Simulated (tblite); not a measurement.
## Geometry relaxation, with input and output: C7H11ClSi (part 1 of 4)

C7H11ClSi, computed with GFN2-xTB geometry optimisation, gas phase (tblite 0.8.0).

It belongs to a series of runs on one base structure; here: H on C replaced by cPr.

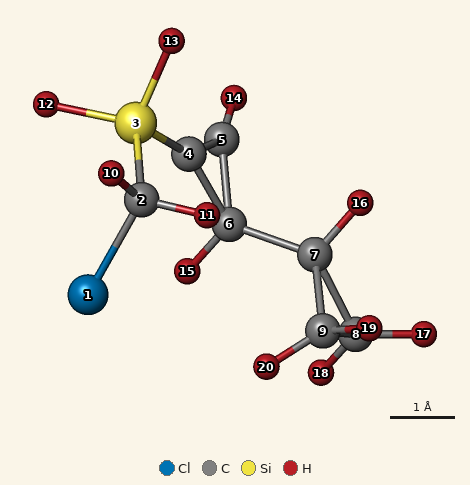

*The input geometry (ball-and-stick view, seen at a tilt; atoms are numbered from 1 in the order of the input).*

Bond lengths as drawn: C–C 1.31 to 1.52 Å, C–Cl 1.77 Å, C–H 1.05 to 1.11 Å, C–Si 1.71 to 1.85 Å and H–Si 1.48 to 1.49 Å.

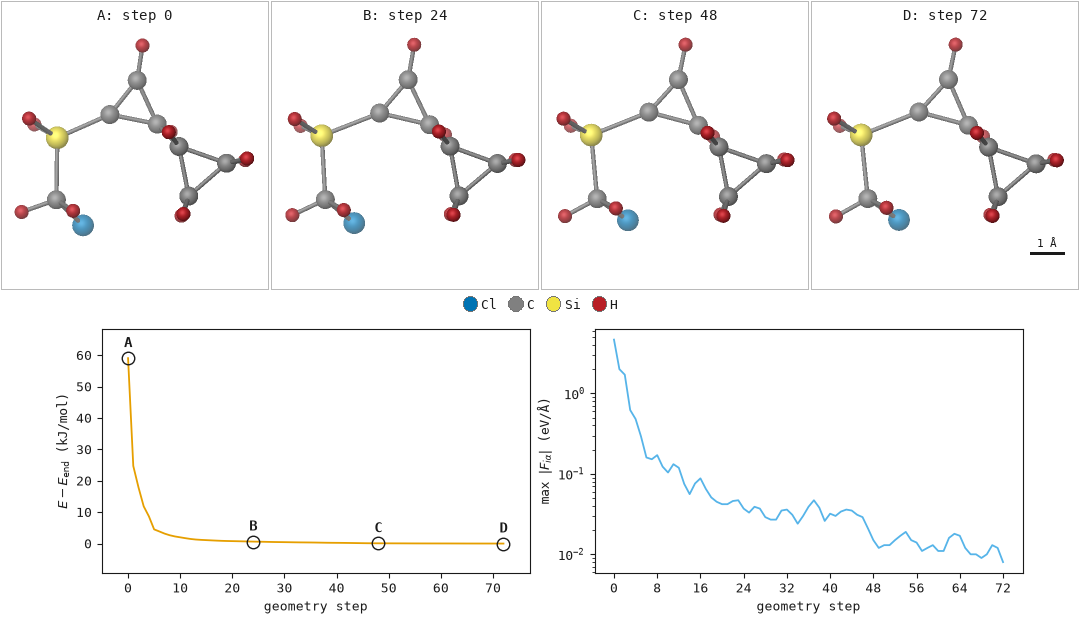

*Frames of the relaxation (ball-and-stick view, seen at a tilt) above the curves, on which the letters mark them (steps are counted from 0).*

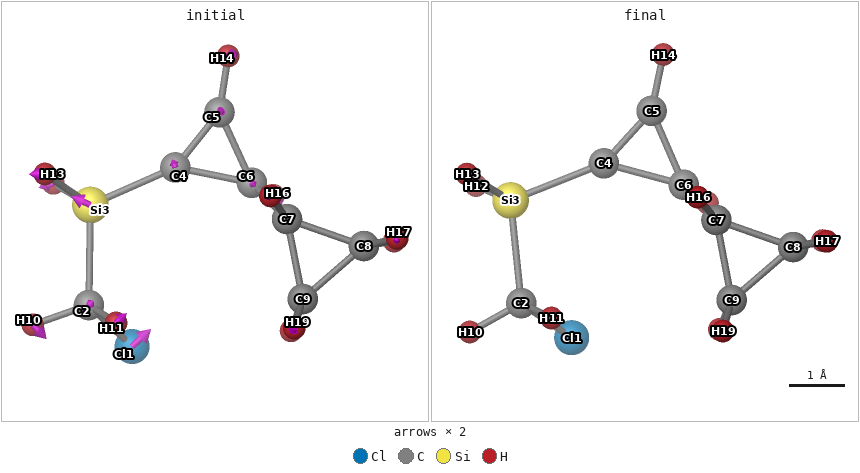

*Before (left) and after (right) the relaxation, at one scale (ball-and-stick view, seen at a tilt). The pink arrows give the displacements, magnified 2 times.*

After 72 geometry steps the energy has fallen by 59.0 kJ/mol. The largest force component goes from 4.7 to 0.008 eV/Å. The largest move after the best rigid fit is that of Cl1, 0.24 Å. Largest moves by element: Cl 0.24 Å, Si 0.20 Å, H 0.18 Å, C 0.08 Å. Among the contacts that change: Si3–C4 1.715 → 1.852 Å, C4–C6 1.440 → 1.525 Å, C2–Si3 1.854 → 1.914 Å, C5–C6 1.441 → 1.488 Å. Among the angles that change: C2–Si3–C4 114.3° → 105.5°, H12–Si3–H13 104.9° → 112.0°, C7–C6–H15 117.6° → 113.6°. (Atoms are counted from 1 in the order of the input.)

The input and output of the run follow.

Input
```
{"job": {"kind": "relax", "xc": "GFN2-xTB", "basis": "xTB"}, "charge": 0, "multiplicity": 1}
Cl     2.460000     1.110800    -1.452700
C      2.424900     1.170600     0.317600
Si     2.181300    -0.527800     1.019200
C      0.655400    -1.225200     0.665600
C     -0.275400    -2.125900     0.841000
C     -0.524700    -1.111900    -0.151800
C     -1.520800    -0.005400     0.153000
C     -2.675700     0.297600    -0.757900
C     -1.551400     1.272200    -0.638200
H      3.380300     1.588800     0.655200
H      1.632400     1.853700     0.625400
H      3.273000    -1.417900     0.571400
H      2.344100    -0.435300     2.500100
H     -0.628000    -2.996600     1.320200
H     -0.408200    -1.408300    -1.181800
H     -1.752800     0.113400     1.230900
H     -3.632100     0.549900    -0.305600
H     -2.768200    -0.274600    -1.685100
H     -1.742600     2.202300    -0.098000
H     -0.876600     1.380100    -1.475600
```

The first line tells a small driver script what to run in tblite; the rest is the geometry in Å.

Run as:
```bash
OMP_NUM_THREADS=1 python <driver script> task.json out
```

Output
```
step      E/eV     max force
  0    -727.37431    5.155
  1    -727.73009    2.314
  2    -727.80079    2.093
  3    -727.86347    0.662
  4    -727.89660    0.567
  5    -727.93952    0.313
  6    -727.94637    0.181
  7    -727.95344    0.209
  8    -727.95892    0.238
  9    -727.96286    0.146
 10    -727.96572    0.137
 11    -727.96858    0.133
 12    -727.97118    0.124
 13    -727.97302    0.090
 14    -727.97414    0.063
 15    -727.97499    0.088
 16    -727.97583    0.097
 17    -727.97666    0.073
 18    -727.97737    0.061
 19    -727.97787    0.049
 20    -727.97825    0.047
 21    -727.97861    0.048
 22    -727.97903    0.058
 23    -727.97945    0.051
 24    -727.97981    0.041
 25    -727.98013    0.044
 26    -727.98048    0.053
 27    -727.98087    0.051
 28    -727.98121    0.041
 29    -727.98146    0.037
 30    -727.98167    0.037
 31    -727.98193    0.044
 32    -727.98222    0.048
 33    -727.98245    0.040
 34    -727.98261    0.030
 35    -727.98277    0.033
 36    -727.98300    0.052
 37    -727.98331    0.060
 38    -727.98361    0.043
 39    -727.98381    0.030
 40    -727.98394    0.032
 41    -727.98408    0.038
 42    -727.98428    0.042
 43    -727.98453    0.039
 44    -727.98480    0.039
 45    -727.98505    0.037
 46    -727.98526    0.039
 47    -727.98540    0.029
 48    -727.98549    0.017
 49    -727.98554    0.015
 50    -727.98558    0.015
 51    -727.98562    0.018
 52    -727.98567    0.018
 53    -727.98573    0.019
 54    -727.98580    0.021
 55    -727.98585    0.017
 56    -727.98589    0.018
 57    -727.98592    0.012
 58    -727.98594    0.013
 59    -727.98596    0.013
 60    -727.98598    0.012
 61    -727.98600    0.012
 62    -727.98603    0.017
 63    -727.98607    0.021
 64    -727.98612    0.021
 65    -727.98616    0.016
 66    -727.98619    0.011
 67    -727.98621    0.011
 68    -727.98623    0.012
 69    -727.98624    0.011
 70    -727.98627    0.015
 71    -727.98629    0.015
 72    -727.98632    0.009
```

Trajectory as extended XYZ (Å, eV, eV/Å), 41 of the 73 frames kept, from step=0 to step=72
```
20
Properties=species:S:1:pos:R:3:forces:R:3 step=0 energy=-727.37431
Cl    2.4600    1.1108   -1.4527   -0.0450   0.0590  -0.2190
C     2.4249    1.1706    0.3176    0.2720   1.0530   0.0790
Si    2.1813   -0.5278    1.0192    4.6720   0.4800   2.1240
C     0.6554   -1.2252    0.6656   -2.0390  -1.9490   0.5090
C    -0.2754   -2.1259    0.8410    0.1930  -1.1000   1.0030
C    -0.5247   -1.1119   -0.1518   -2.6010   1.5020  -1.9230
C    -1.5208   -0.0054    0.1530   -0.1870  -0.0720   0.2760
C    -2.6757    0.2976   -0.7579   -0.2830  -0.3030  -0.2910
C    -1.5514    1.2722   -0.6382    0.0470   0.3230   0.1500
H     3.3803    1.5888    0.6552   -0.2040   0.0120  -0.1810
H     1.6324    1.8537    0.6254    0.0490   0.0660  -0.1810
H     3.2730   -1.4179    0.5714   -0.0760   0.1380  -0.1160
H     2.3441   -0.4353    2.5001   -0.0510   0.1210  -0.2440
H    -0.6280   -2.9966    1.3202   -0.0790  -0.1850   0.1570
H    -0.4082   -1.4083   -1.1818   -0.4220   0.2700  -0.5870
H    -1.7528    0.1134    1.2309    0.3670  -0.2460  -0.6300
H    -3.6321    0.5499   -0.3056    0.2150  -0.0750  -0.1490
H    -2.7682   -0.2746   -1.6851    0.0520   0.2290   0.3750
H    -1.7426    2.2023   -0.0980    0.1340  -0.3030  -0.2230
H    -0.8766    1.3801   -1.4756   -0.0130  -0.0230   0.0710
20
Properties=species:S:1:pos:R:3:forces:R:3 step=2 energy=-727.80079
Cl    2.4587    1.1127   -1.4583   -0.0340   0.0580  -0.0430
C     2.4317    1.1950    0.3187    0.0710  -0.0690   0.0420
Si    2.2683   -0.5282    1.0659    0.2430  -0.1360   0.2580
C     0.6482   -1.2442    0.6809   -1.0620  -0.8820   0.1620
C    -0.2902   -2.1557    0.8558    0.7460   1.7110  -0.9480
C    -0.5805   -1.0893   -0.1830    0.3860  -0.7640   0.7490
C    -1.5325   -0.0010    0.1536   -0.2790   0.0840  -0.1570
C    -2.6799    0.2938   -0.7611   -0.1330   0.1580  -0.0180
C    -1.5519    1.2755   -0.6355   -0.0500   0.0020  -0.1260
H     3.3785    1.5934    0.6503    0.2220   0.4040  -0.1030
H     1.6321    1.8573    0.6207   -0.1010   0.1830  -0.0800
H     3.2775   -1.4182    0.5656    0.5260  -0.2600  -0.2780
H     2.3444   -0.4308    2.5009    0.1420   0.1760   0.5990
H    -0.6339   -3.0095    1.3286   -0.3780  -0.8170   0.4630
H    -0.4223   -1.4000   -1.2028   -0.4840   0.3160  -0.4150
H    -1.7426    0.1060    1.2160    0.1740  -0.1510  -0.0890
H    -3.6274    0.5481   -0.3098   -0.0410   0.0080  -0.0760
H    -2.7669   -0.2700   -1.6775    0.0230   0.0020   0.0230
H    -1.7394    2.1963   -0.1030    0.0330   0.0110  -0.0380
H    -0.8769    1.3794   -1.4733   -0.0050  -0.0330   0.0770
20
Properties=species:S:1:pos:R:3:forces:R:3 step=4 energy=-727.89660
Cl    2.4570    1.1153   -1.4608   -0.0280   0.0310   0.0560
C     2.4360    1.1980    0.3212    0.0680  -0.1070   0.1340
Si    2.2875   -0.5381    1.0834   -0.0730  -0.1340   0.0100
C     0.6468   -1.2533    0.6916   -0.0760  -0.1040   0.0610
C    -0.2954   -2.1449    0.8433   -0.1070  -0.4810   0.2810
C    -0.5861   -1.1047   -0.1746    0.0820   0.0290  -0.2090
C    -1.5429    0.0002    0.1480    0.1120  -0.2120  -0.0810
C    -2.6859    0.2990   -0.7635   -0.0110   0.1040  -0.0790
C    -1.5543    1.2765   -0.6395   -0.0920  -0.0500  -0.0310
H     3.3862    1.6106    0.6447    0.0470   0.3080  -0.1380
H     1.6288    1.8646    0.6163    0.0520   0.0180  -0.0900
H     3.2989   -1.4280    0.5536    0.3220  -0.0940  -0.1390
H     2.3503   -0.4228    2.5248    0.1530   0.1350   0.4150
H    -0.6439   -3.0283    1.3395    0.0310   0.2640  -0.1610
H    -0.4451   -1.3850   -1.2209   -0.3990   0.2870   0.0480
H    -1.7339    0.0987    1.2100    0.0520  -0.0620   0.0550
H    -3.6291    0.5484   -0.3134   -0.1950   0.0700  -0.0180
H    -2.7658   -0.2691   -1.6752   -0.0170  -0.0270  -0.0630
H    -1.7375    2.1957   -0.1056    0.0220   0.0520  -0.0090
H    -0.8767    1.3779   -1.4703    0.0570  -0.0260  -0.0410
20
Properties=species:S:1:pos:R:3:forces:R:3 step=5 energy=-727.93952
Cl    2.4547    1.1185   -1.4605   -0.0210  -0.0170   0.1410
C     2.4421    1.1962    0.3284    0.0850   0.0180   0.1070
Si    2.3002   -0.5507    1.0975   -0.1240  -0.1810   0.0550
C     0.6415   -1.2651    0.7022    0.2190   0.0840  -0.0370
C    -0.3029   -2.1554    0.8450   -0.0650  -0.2920   0.0920
C    -0.5876   -1.1148   -0.1769   -0.0320   0.2110  -0.0870
C    -1.5463   -0.0072    0.1406    0.0820  -0.0650   0.1270
C    -2.6908    0.3069   -0.7684   -0.0860  -0.1050  -0.0110
C    -1.5597    1.2752   -0.6436    0.0940   0.0110   0.0200
H     3.3937    1.6355    0.6350   -0.1380   0.1320  -0.1340
H     1.6284    1.8707    0.6093    0.1650  -0.1460  -0.0580
H     3.3275   -1.4390    0.5392    0.0170   0.1380   0.0510
H     2.3608   -0.4115    2.5590    0.1400   0.0560  -0.0250
H    -0.6502   -3.0322    1.3414   -0.0520   0.0940  -0.0810
H    -0.4780   -1.3624   -1.2326   -0.1730   0.0770   0.0650
H    -1.7254    0.0908    1.2076    0.0000  -0.0360  -0.0250
H    -3.6381    0.5514   -0.3169   -0.0890   0.0530  -0.0590
H    -2.7657   -0.2693   -1.6759   -0.0580   0.0070  -0.0840
H    -1.7351    2.1972   -0.1079    0.0270  -0.0170  -0.0170
H    -0.8743    1.3758   -1.4698    0.0100  -0.0240  -0.0420
20
Properties=species:S:1:pos:R:3:forces:R:3 step=7 energy=-727.95344
Cl    2.4527    1.1186   -1.4532   -0.0150  -0.0610   0.0880
C     2.4483    1.1938    0.3357    0.0300  -0.1110   0.0130
Si    2.3013   -0.5622    1.1061    0.0250   0.0220   0.0460
C     0.6428   -1.2708    0.7034    0.0190  -0.0410  -0.0910
C    -0.3040   -2.1635    0.8445    0.0700   0.1270  -0.1500
C    -0.5871   -1.1122   -0.1773    0.0010   0.0290   0.0950
C    -1.5461   -0.0105    0.1418   -0.0520   0.0860   0.0170
C    -2.6949    0.3053   -0.7696    0.0480  -0.0570   0.0490
C    -1.5582    1.2733   -0.6440    0.0090  -0.0680   0.0230
H     3.3914    1.6527    0.6251   -0.0160   0.0810  -0.0330
H     1.6353    1.8665    0.6045    0.0290  -0.0890   0.0380
H     3.3398   -1.4363    0.5363   -0.0470   0.1520   0.0930
H     2.3723   -0.4042    2.5710    0.1140   0.0130  -0.1250
H    -0.6569   -3.0325    1.3399   -0.0970  -0.0500  -0.0080
H    -0.4995   -1.3498   -1.2349   -0.0490  -0.0040   0.0220
H    -1.7222    0.0859    1.2065   -0.0400  -0.0020   0.0600
H    -3.6455    0.5552   -0.3217    0.0100   0.0200  -0.0750
H    -2.7688   -0.2690   -1.6802   -0.0540   0.0270  -0.0280
H    -1.7327    2.1968   -0.1098    0.0260  -0.0370  -0.0190
H    -0.8730    1.3735   -1.4715   -0.0110  -0.0370  -0.0150
20
Properties=species:S:1:pos:R:3:forces:R:3 step=9 energy=-727.96286
Cl    2.4504    1.1136   -1.4424   -0.0150  -0.1030  -0.0420
C     2.4543    1.1851    0.3417    0.0040  -0.0100  -0.0220
Si    2.3007   -0.5675    1.1126    0.0780   0.1230  -0.0100
C     0.6474   -1.2748    0.6968   -0.0410  -0.0670  -0.0560
C    -0.3016   -2.1661    0.8377    0.0290   0.1030  -0.0860
C    -0.5866   -1.1060   -0.1740   -0.0340  -0.0660   0.0300
C    -1.5473   -0.0088    0.1462   -0.0480   0.0060   0.0370
C    -2.6953    0.2999   -0.7679    0.0150   0.0400  -0.0180
C    -1.5560    1.2687   -0.6430   -0.0450   0.0040  -0.0340
H     3.3878    1.6680    0.6167    0.0690   0.0030   0.0440
H     1.6421    1.8563    0.6046   -0.0920  -0.0430   0.1000
H     3.3434   -1.4232    0.5419    0.0380   0.0440   0.0440
H     2.3878   -0.3992    2.5688    0.0830   0.0030  -0.0130
H    -0.6663   -3.0316    1.3355   -0.0430   0.0060  -0.0470
H    -0.5153   -1.3429   -1.2323    0.0060  -0.0100  -0.0090
H    -1.7240    0.0834    1.2106   -0.0550   0.0320   0.0780
H    -3.6496    0.5591   -0.3298    0.0620  -0.0030  -0.0500
H    -2.7746   -0.2669   -1.6850   -0.0070   0.0210   0.0480
H    -1.7295    2.1941   -0.1121    0.0120  -0.0230  -0.0200
H    -0.8729    1.3693   -1.4738   -0.0170  -0.0590   0.0260
20
Properties=species:S:1:pos:R:3:forces:R:3 step=11 energy=-727.96858
Cl    2.4479    1.1030   -1.4383   -0.0170  -0.0920  -0.0610
C     2.4584    1.1813    0.3440   -0.0070   0.1320  -0.0170
Si    2.3034   -0.5635    1.1150   -0.0130   0.0210  -0.0480
C     0.6519   -1.2785    0.6886    0.0400   0.0270  -0.0060
C    -0.3001   -2.1653    0.8301   -0.0300  -0.0750   0.0570
C    -0.5897   -1.1041   -0.1718   -0.0420   0.0020  -0.0610
C    -1.5508   -0.0073    0.1520   -0.0070  -0.0450   0.0320
C    -2.6943    0.2987   -0.7677   -0.0340   0.0390  -0.0300
C    -1.5570    1.2658   -0.6439    0.0030   0.0290   0.0010
H     3.3889    1.6763    0.6145    0.0270  -0.0440   0.0370
H     1.6408    1.8457    0.6116   -0.0700  -0.0320   0.0680
H     3.3474   -1.4114    0.5490    0.1070  -0.0310  -0.0020
H     2.4032   -0.3961    2.5654    0.0560   0.0110   0.0790
H    -0.6743   -3.0291    1.3284    0.0070   0.0520  -0.0740
H    -0.5237   -1.3400   -1.2307    0.0000   0.0070  -0.0220
H    -1.7294    0.0844    1.2181   -0.0450   0.0350   0.0050
H    -3.6484    0.5616   -0.3378   -0.0140   0.0200   0.0140
H    -2.7786   -0.2646   -1.6852    0.0320  -0.0270   0.0240
H    -1.7269    2.1912   -0.1148   -0.0100   0.0290  -0.0100
H    -0.8738    1.3624   -1.4739    0.0150  -0.0590   0.0130
```

Cost: the GFN2-xTB geometry optimisation behind this (20 atoms in its input) took 1.1 s (wall time) on one thread of Arm Neoverse N1, with a peak memory of 0.18 GiB. The host was shared with other jobs.
